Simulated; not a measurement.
Molecular dynamics, with input and output: SiN3H9S (part 1 of 3)

System: SiN3H9S.
Method: RKS PBE/6-31G*.

It belongs to a series of runs on one base structure; here: dynamics from the highest image of the converged band. Figures and captions count atoms from 1; the log counts them from 0 in places.

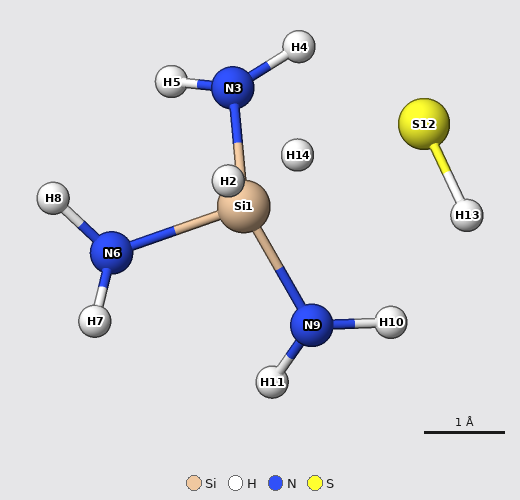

The starting structure (ball-and-stick view, seen at an oblique angle; atoms are numbered from 1 in the order of the input).

### Key numbers

```tsv
quantity	value
outcome	finished
mean temperature over the second half	723 K
trajectory	200 steps, 100 fs
ensemble	nve
temperature in the input	100.0 K
time step	0.5 fs
potential energy (last step)	−23315.3847 eV
mean-field energy (last step)	−23315.3847 eV
largest force (length of the vector) (last step)	2.525 eV/Å
hardware	2 threads of Arm Neoverse V1, 24 GiB of memory available, shared host
wall time	8.2 min (CPU time 16 min)
peak memory	0.15 GiB
```

### Notes

So short a trajectory is not equilibrated.

### Input
```yaml
crystal:
  periodic: [false, false, false]
  atoms:
    - { symbol: Si, position_ang: [0.103345, -0.28535, -0.2041] }
    - { symbol: H, position_ang: [-0.28445, 0.105009, 1.44728] }
    - { symbol: "N", position_ang: [1.762218, 0.086366, -0.481038] }
    - { symbol: H, position_ang: [2.474982, -0.638971, -0.43159] }
    - { symbol: H, position_ang: [1.965688, 0.799985, -1.182413] }
    - { symbol: "N", position_ang: [-0.654824, 1.204052, -0.754998] }
    - { symbol: H, position_ang: [-1.665654, 1.274129, -0.618099] }
    - { symbol: H, position_ang: [-0.224758, 2.075305, -0.436549] }
    - { symbol: "N", position_ang: [-1.034565, -1.441171, -0.807356] }
    - { symbol: H, position_ang: [-0.751384, -2.418464, -0.861428] }
    - { symbol: H, position_ang: [-1.556187, -1.145052, -1.636263] }
    - { symbol: S, position_ang: [1.08276, -2.209871, 1.294869] }
    - { symbol: H, position_ang: [-0.064558, -2.929806, 1.423511] }
    - { symbol: H, position_ang: [0.176891, -0.680063, 1.633771] }
basis:
  gaussian: { orbitals: "6-31G*" }
hamiltonian:
  xc: pbe
md:
  timestep: 0.5
  n_steps: 200
  ensemble: nve
  temperature: 100.0
  initial_velocities: maxwell_boltzmann
  seed: 11002
```

Run as:
```bash
dft run input.yaml --threads 2 --pin off --max-ram 3072MiB --backend cpu --events-out ev --progress --plain --runs-dir out
```

### The program's output
```
Engine: dft, aarch64-unknown-linux-gnu
Functional definition: PBE
  parameter kappa = 0.804
  parameter beta = 0.06672455060314922
  exchange = pbe_x(kappa = kappa, mu = beta*pi^2/3)
  correlation = pbe_c(beta = beta)
1368 factors; their error is unknown
mean field evaluation 1: about -23295.2016 eV, gradient 9.9e1 eV
mean field evaluation 2: about -23240.5961 eV, gradient 1.7e2 eV
mean field evaluation 4: about -23313.8156 eV, gradient 1.6e1 eV
mean field evaluation 8: about -23314.5312 eV, gradient 1.4e-1 eV
mean field evaluation 16: about -23314.4553 eV, gradient 6.5e-4 eV
mean field -23314.45527471 eV, -856.7904282404 hartree, gradient 2.4e-5 eV, S^2 0.000000; 0 other end points of the search recorded, 0 dependent functions left out
the calculation of the forces begins
reference -23314.45530947 eV, -856.7904295175 hartree; 30, 30 occupied and 71, 71 virtual orbitals, 1368 factors
md step     0: t =     0.00 fs  T =   100.0 K  F+E_penalty+E_count = -23314.45527471 eV  E_kin = 0.155112 eV  conserved = -23314.30016272 eV  (32 SCF iters)
these checks for a lower state are left out or cut short: starts, cluster_reference, orbital_swaps, neighbouring_geometries, increment
1368 factors; their error is unknown
mean field -23314.45178490 eV, -856.7902999919 hartree, gradient 1.5e-5 eV, S^2 0.000000; 0 other end points of the search recorded, 0 dependent functions left out
the calculation of the forces begins
reference -23314.45181963 eV, -856.7903012683 hartree; 30, 30 occupied and 71, 71 virtual orbitals, 1368 factors
md step     1: t =     0.50 fs  T =    97.8 K  F+E_penalty+E_count = -23314.45178490 eV  E_kin = 0.151704 eV  conserved = -23314.30008057 eV  (32 SCF iters)
[... from here on the SCF iterations and repeated set-up lines of each step are left out, up to the last step ...]
md step     2: t =     1.00 fs  T =    91.9 K  F+E_penalty+E_count = -23314.44243786 eV  E_kin = 0.142553 eV  conserved = -23314.29988488 eV  (31 SCF iters)
md step     3: t =     1.50 fs  T =    84.2 K  F+E_penalty+E_count = -23314.43025535 eV  E_kin = 0.130598 eV  conserved = -23314.29965769 eV  (32 SCF iters)
md step     4: t =     2.00 fs  T =    76.9 K  F+E_penalty+E_count = -23314.41875533 eV  E_kin = 0.119263 eV  conserved = -23314.29949277 eV  (31 SCF iters)
md step     5: t =     2.50 fs  T =    71.6 K  F+E_penalty+E_count = -23314.41050654 eV  E_kin = 0.111056 eV  conserved = -23314.29945093 eV  (31 SCF iters)
md step     6: t =     3.00 fs  T =    68.7 K  F+E_penalty+E_count = -23314.40617032 eV  E_kin = 0.106633 eV  conserved = -23314.29953753 eV  (31 SCF iters)
md step     7: t =     3.50 fs  T =    67.5 K  F+E_penalty+E_count = -23314.40442430 eV  E_kin = 0.104724 eV  conserved = -23314.29970014 eV  (32 SCF iters)
md step     8: t =     4.00 fs  T =    66.3 K  F+E_penalty+E_count = -23314.40276029 eV  E_kin = 0.102902 eV  conserved = -23314.29985797 eV  (32 SCF iters)
md step     9: t =     4.50 fs  T =    63.7 K  F+E_penalty+E_count = -23314.39873865 eV  E_kin = 0.098802 eV  conserved = -23314.29993708 eV  (32 SCF iters)
md step    10: t =     5.00 fs  T =    58.8 K  F+E_penalty+E_count = -23314.39115078 eV  E_kin = 0.091253 eV  conserved = -23314.29989762 eV  (32 SCF iters)
md step    11: t =     5.50 fs  T =    52.2 K  F+E_penalty+E_count = -23314.38064031 eV  E_kin = 0.080891 eV  conserved = -23314.29974908 eV  (32 SCF iters)
md step    12: t =     6.00 fs  T =    45.1 K  F+E_penalty+E_count = -23314.36954627 eV  E_kin = 0.069997 eV  conserved = -23314.29954905 eV  (31 SCF iters)
md step    13: t =     6.50 fs  T =    39.7 K  F+E_penalty+E_count = -23314.36099626 eV  E_kin = 0.061613 eV  conserved = -23314.29938322 eV  (31 SCF iters)
md step    14: t =     7.00 fs  T =    37.5 K  F+E_penalty+E_count = -23314.35756940 eV  E_kin = 0.058240 eV  conserved = -23314.29932932 eV  (31 SCF iters)
md step    15: t =     7.50 fs  T =    39.1 K  F+E_penalty+E_count = -23314.36009442 eV  E_kin = 0.060676 eV  conserved = -23314.29941881 eV  (31 SCF iters)
md step    16: t =     8.00 fs  T =    43.6 K  F+E_penalty+E_count = -23314.36717424 eV  E_kin = 0.067557 eV  conserved = -23314.29961764 eV  (31 SCF iters)
md step    17: t =     8.50 fs  T =    48.9 K  F+E_penalty+E_count = -23314.37572077 eV  E_kin = 0.075881 eV  conserved = -23314.29983984 eV  (31 SCF iters)
md step    18: t =     9.00 fs  T =    53.1 K  F+E_penalty+E_count = -23314.38227756 eV  E_kin = 0.082287 eV  conserved = -23314.29999025 eV  (31 SCF iters)
md step    19: t =     9.50 fs  T =    54.5 K  F+E_penalty+E_count = -23314.38449957 eV  E_kin = 0.084492 eV  conserved = -23314.30000722 eV  (31 SCF iters)
md step    20: t =    10.00 fs  T =    53.0 K  F+E_penalty+E_count = -23314.38211446 eV  E_kin = 0.082225 eV  conserved = -23314.29988919 eV  (33 SCF iters)
md step    21: t =    10.50 fs  T =    49.8 K  F+E_penalty+E_count = -23314.37695150 eV  E_kin = 0.077259 eV  conserved = -23314.29969287 eV  (32 SCF iters)
md step    22: t =    11.00 fs  T =    46.8 K  F+E_penalty+E_count = -23314.37205622 eV  E_kin = 0.072547 eV  conserved = -23314.29950895 eV  (32 SCF iters)
md step    23: t =    11.50 fs  T =    45.7 K  F+E_penalty+E_count = -23314.37029670 eV  E_kin = 0.070880 eV  conserved = -23314.29941697 eV  (31 SCF iters)
md step    24: t =    12.00 fs  T =    47.5 K  F+E_penalty+E_count = -23314.37311306 eV  E_kin = 0.073660 eV  conserved = -23314.29945261 eV  (31 SCF iters)
md step    25: t =    12.50 fs  T =    51.8 K  F+E_penalty+E_count = -23314.37995963 eV  E_kin = 0.080367 eV  conserved = -23314.29959246 eV  (32 SCF iters)
md step    26: t =    13.00 fs  T =    57.3 K  F+E_penalty+E_count = -23314.38865876 eV  E_kin = 0.088889 eV  conserved = -23314.29977025 eV  (31 SCF iters)
md step    27: t =    13.50 fs  T =    62.2 K  F+E_penalty+E_count = -23314.39643766 eV  E_kin = 0.096531 eV  conserved = -23314.29990622 eV  (31 SCF iters)
md step    28: t =    14.00 fs  T =    65.3 K  F+E_penalty+E_count = -23314.40117050 eV  E_kin = 0.101230 eV  conserved = -23314.29994051 eV  (31 SCF iters)
md step    29: t =    14.50 fs  T =    66.1 K  F+E_penalty+E_count = -23314.40232438 eV  E_kin = 0.102472 eV  conserved = -23314.29985285 eV  (31 SCF iters)
md step    30: t =    15.00 fs  T =    65.5 K  F+E_penalty+E_count = -23314.40127765 eV  E_kin = 0.101607 eV  conserved = -23314.29967062 eV  (32 SCF iters)
md step    31: t =    15.50 fs  T =    65.4 K  F+E_penalty+E_count = -23314.40088462 eV  E_kin = 0.101423 eV  conserved = -23314.29946176 eV  (32 SCF iters)
md step    32: t =    16.00 fs  T =    67.8 K  F+E_penalty+E_count = -23314.40440442 eV  E_kin = 0.105093 eV  conserved = -23314.29931152 eV  (31 SCF iters)
md step    33: t =    16.50 fs  T =    74.1 K  F+E_penalty+E_count = -23314.41417349 eV  E_kin = 0.114888 eV  conserved = -23314.29928567 eV  (30 SCF iters)
md step    34: t =    17.00 fs  T =    84.6 K  F+E_penalty+E_count = -23314.43059318 eV  E_kin = 0.131196 eV  conserved = -23314.29939737 eV  (30 SCF iters)
md step    35: t =    17.50 fs  T =    98.2 K  F+E_penalty+E_count = -23314.45193994 eV  E_kin = 0.152344 eV  conserved = -23314.29959589 eV  (31 SCF iters)
md step    36: t =    18.00 fs  T =   113.0 K  F+E_penalty+E_count = -23314.47514569 eV  E_kin = 0.175354 eV  conserved = -23314.29979163 eV  (30 SCF iters)
md step    37: t =    18.50 fs  T =   127.2 K  F+E_penalty+E_count = -23314.49718934 eV  E_kin = 0.197292 eV  conserved = -23314.29989706 eV  (31 SCF iters)
md step    38: t =    19.00 fs  T =   139.6 K  F+E_penalty+E_count = -23314.51644625 eV  E_kin = 0.216576 eV  conserved = -23314.29987072 eV  (31 SCF iters)
md step    39: t =    19.50 fs  T =   150.6 K  F+E_penalty+E_count = -23314.53335378 eV  E_kin = 0.233621 eV  conserved = -23314.29973292 eV  (30 SCF iters)
md step    40: t =    20.00 fs  T =   161.5 K  F+E_penalty+E_count = -23314.55010284 eV  E_kin = 0.250545 eV  conserved = -23314.29955794 eV  (31 SCF iters)
md step    41: t =    20.50 fs  T =   174.1 K  F+E_penalty+E_count = -23314.56949194 eV  E_kin = 0.270050 eV  conserved = -23314.29944206 eV  (30 SCF iters)
md step    42: t =    21.00 fs  T =   189.5 K  F+E_penalty+E_count = -23314.59345872 eV  E_kin = 0.294001 eV  conserved = -23314.29945807 eV  (31 SCF iters)
md step    43: t =    21.50 fs  T =   207.8 K  F+E_penalty+E_count = -23314.62195672 eV  E_kin = 0.322329 eV  conserved = -23314.29962781 eV  (31 SCF iters)
md step    44: t =    22.00 fs  T =   227.4 K  F+E_penalty+E_count = -23314.65263713 eV  E_kin = 0.352720 eV  conserved = -23314.29991725 eV  (31 SCF iters)
md step    45: t =    22.50 fs  T =   245.7 K  F+E_penalty+E_count = -23314.68139523 eV  E_kin = 0.381138 eV  conserved = -23314.30025746 eV  (31 SCF iters)
md step    46: t =    23.00 fs  T =   259.7 K  F+E_penalty+E_count = -23314.70346363 eV  E_kin = 0.402889 eV  conserved = -23314.30057416 eV  (31 SCF iters)
md step    47: t =    23.50 fs  T =   266.8 K  F+E_penalty+E_count = -23314.71461631 eV  E_kin = 0.413812 eV  conserved = -23314.30080392 eV  (30 SCF iters)
md step    48: t =    24.00 fs  T =   265.2 K  F+E_penalty+E_count = -23314.71219992 eV  E_kin = 0.411304 eV  conserved = -23314.30089553 eV  (30 SCF iters)
md step    49: t =    24.50 fs  T =   254.7 K  F+E_penalty+E_count = -23314.69592202 eV  E_kin = 0.395115 eV  conserved = -23314.30080734 eV  (31 SCF iters)
md step    50: t =    25.00 fs  T =   237.2 K  F+E_penalty+E_count = -23314.66841254 eV  E_kin = 0.367901 eV  conserved = -23314.30051168 eV  (31 SCF iters)
md step    51: t =    25.50 fs  T =   216.3 K  F+E_penalty+E_count = -23314.63548013 eV  E_kin = 0.335460 eV  conserved = -23314.30002003 eV  (30 SCF iters)
md step    52: t =    26.00 fs  T =   197.5 K  F+E_penalty+E_count = -23314.60571967 eV  E_kin = 0.306298 eV  conserved = -23314.29942190 eV  (31 SCF iters)
md step    53: t =    26.50 fs  T =   187.0 K  F+E_penalty+E_count = -23314.58894610 eV  E_kin = 0.290038 eV  conserved = -23314.29890820 eV  (30 SCF iters)
md step    54: t =    27.00 fs  T =   189.9 K  F+E_penalty+E_count = -23314.59326071 eV  E_kin = 0.294554 eV  conserved = -23314.29870706 eV  (31 SCF iters)
md step    55: t =    27.50 fs  T =   208.1 K  F+E_penalty+E_count = -23314.62171567 eV  E_kin = 0.322769 eV  conserved = -23314.29894664 eV  (32 SCF iters)
md step    56: t =    28.00 fs  T =   239.2 K  F+E_penalty+E_count = -23314.67056307 eV  E_kin = 0.371022 eV  conserved = -23314.29954150 eV  (31 SCF iters)
md step    57: t =    28.50 fs  T =   277.5 K  F+E_penalty+E_count = -23314.73059971 eV  E_kin = 0.430367 eV  conserved = -23314.30023249 eV  (31 SCF iters)
md step    58: t =    29.00 fs  T =   316.0 K  F+E_penalty+E_count = -23314.79097528 eV  E_kin = 0.490211 eV  conserved = -23314.30076466 eV  (32 SCF iters)
md step    59: t =    29.50 fs  T =   349.4 K  F+E_penalty+E_count = -23314.84301448 eV  E_kin = 0.541992 eV  conserved = -23314.30102265 eV  (31 SCF iters)
md step    60: t =    30.00 fs  T =   374.5 K  F+E_penalty+E_count = -23314.88201198 eV  E_kin = 0.580964 eV  conserved = -23314.30104804 eV  (31 SCF iters)
md step    61: t =    30.50 fs  T =   390.6 K  F+E_penalty+E_count = -23314.90675679 eV  E_kin = 0.605806 eV  conserved = -23314.30095090 eV  (30 SCF iters)
md step    62: t =    31.00 fs  T =   397.9 K  F+E_penalty+E_count = -23314.91800878 eV  E_kin = 0.617192 eV  conserved = -23314.30081722 eV  (31 SCF iters)
md step    63: t =    31.50 fs  T =   397.5 K  F+E_penalty+E_count = -23314.91725166 eV  E_kin = 0.616575 eV  conserved = -23314.30067647 eV  (33 SCF iters)
md step    64: t =    32.00 fs  T =   390.5 K  F+E_penalty+E_count = -23314.90626569 eV  E_kin = 0.605753 eV  conserved = -23314.30051319 eV  (30 SCF iters)
md step    65: t =    32.50 fs  T =   378.5 K  F+E_penalty+E_count = -23314.88734410 eV  E_kin = 0.587042 eV  conserved = -23314.30030179 eV  (32 SCF iters)
md step    66: t =    33.00 fs  T =   363.4 K  F+E_penalty+E_count = -23314.86367414 eV  E_kin = 0.563645 eV  conserved = -23314.30002939 eV  (32 SCF iters)
md step    67: t =    33.50 fs  T =   348.0 K  F+E_penalty+E_count = -23314.83950148 eV  E_kin = 0.539793 eV  conserved = -23314.29970842 eV  (32 SCF iters)
md step    68: t =    34.00 fs  T =   335.6 K  F+E_penalty+E_count = -23314.81987732 eV  E_kin = 0.520495 eV  conserved = -23314.29938266 eV  (32 SCF iters)
md step    69: t =    34.50 fs  T =   329.3 K  F+E_penalty+E_count = -23314.80994705 eV  E_kin = 0.510832 eV  conserved = -23314.29911456 eV  (32 SCF iters)
md step    70: t =    35.00 fs  T =   332.0 K  F+E_penalty+E_count = -23314.81393310 eV  E_kin = 0.514963 eV  conserved = -23314.29896982 eV  (31 SCF iters)
md step    71: t =    35.50 fs  T =   345.0 K  F+E_penalty+E_count = -23314.83410402 eV  E_kin = 0.535113 eV  conserved = -23314.29899096 eV  (31 SCF iters)
md step    72: t =    36.00 fs  T =   368.1 K  F+E_penalty+E_count = -23314.87013059 eV  E_kin = 0.570952 eV  conserved = -23314.29917816 eV  (31 SCF iters)
md step    73: t =    36.50 fs  T =   399.5 K  F+E_penalty+E_count = -23314.91911109 eV  E_kin = 0.619620 eV  conserved = -23314.29949095 eV  (31 SCF iters)
md step    74: t =    37.00 fs  T =   436.0 K  F+E_penalty+E_count = -23314.97623247 eV  E_kin = 0.676359 eV  conserved = -23314.29987300 eV  (31 SCF iters)
md step    75: t =    37.50 fs  T =   474.1 K  F+E_penalty+E_count = -23315.03569893 eV  E_kin = 0.735416 eV  conserved = -23314.30028310 eV  (31 SCF iters)
md step    76: t =    38.00 fs  T =   509.8 K  F+E_penalty+E_count = -23315.09146618 eV  E_kin = 0.790764 eV  conserved = -23314.30070263 eV  (31 SCF iters)
md step    77: t =    38.50 fs  T =   539.3 K  F+E_penalty+E_count = -23315.13762199 eV  E_kin = 0.836507 eV  conserved = -23314.30111469 eV  (31 SCF iters)
md step    78: t =    39.00 fs  T =   559.1 K  F+E_penalty+E_count = -23315.16875223 eV  E_kin = 0.867301 eV  conserved = -23314.30145163 eV  (31 SCF iters)
md step    79: t =    39.50 fs  T =   567.0 K  F+E_penalty+E_count = -23315.18100713 eV  E_kin = 0.879445 eV  conserved = -23314.30156249 eV  (31 SCF iters)
md step    80: t =    40.00 fs  T =   562.8 K  F+E_penalty+E_count = -23315.17425131 eV  E_kin = 0.872978 eV  conserved = -23314.30127303 eV  (31 SCF iters)
md step    81: t =    40.50 fs  T =   550.4 K  F+E_penalty+E_count = -23315.15436926 eV  E_kin = 0.853813 eV  conserved = -23314.30055629 eV  (30 SCF iters)
md step    82: t =    41.00 fs  T =   537.4 K  F+E_penalty+E_count = -23315.13328599 eV  E_kin = 0.833598 eV  conserved = -23314.29968829 eV  (31 SCF iters)
md step    83: t =    41.50 fs  T =   532.2 K  F+E_penalty+E_count = -23315.12463475 eV  E_kin = 0.825463 eV  conserved = -23314.29917136 eV  (30 SCF iters)
md step    84: t =    42.00 fs  T =   539.7 K  F+E_penalty+E_count = -23315.13644779 eV  E_kin = 0.837092 eV  conserved = -23314.29935542 eV  (31 SCF iters)
```
